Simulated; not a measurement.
# 1T-ZrSSe 3 layers from above and from the side

1T-ZrSSe 3 layers; a = 3.691 Å in the plane. This is the relaxed structure, by PBE with D3(BJ) dispersion.

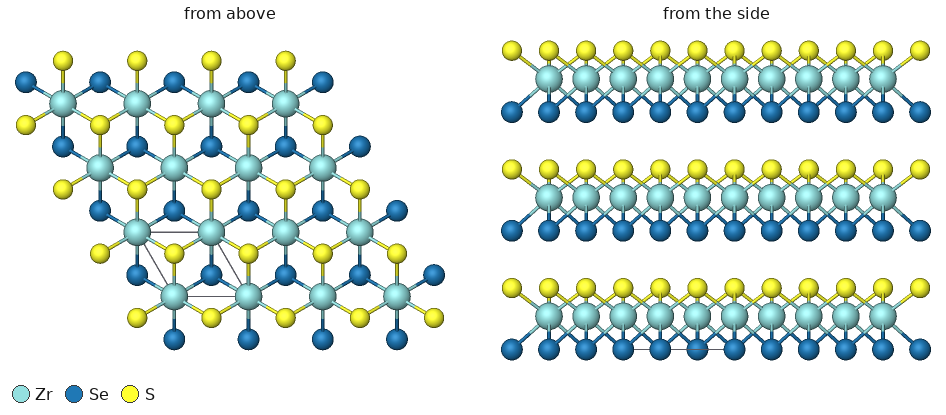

Three layers lie on one another. The gap between them, from the highest nuclei of one to the lowest of the next, measures 2.85 Å, and no bonds cross it. The closest atoms on its two sides are 3.56 Å apart. Each Zr has three S and three Se neighbours, 2.55–2.70 Å away, at the corners of an octahedron. Seen from above, the upper and lower neighbours of Zr show at different places, turned by about 60°, which tells the octahedron from a prism.

Cost of the run (cell relaxation, PBE-D3(BJ), ZrSeS, 9 atoms, k-mesh 12×12×1, cutoff 420 eV): 8 min of wall time on 4 threads of Intel Xeon at 2.50GHz (Skylake/Cascade Lake), shared host.
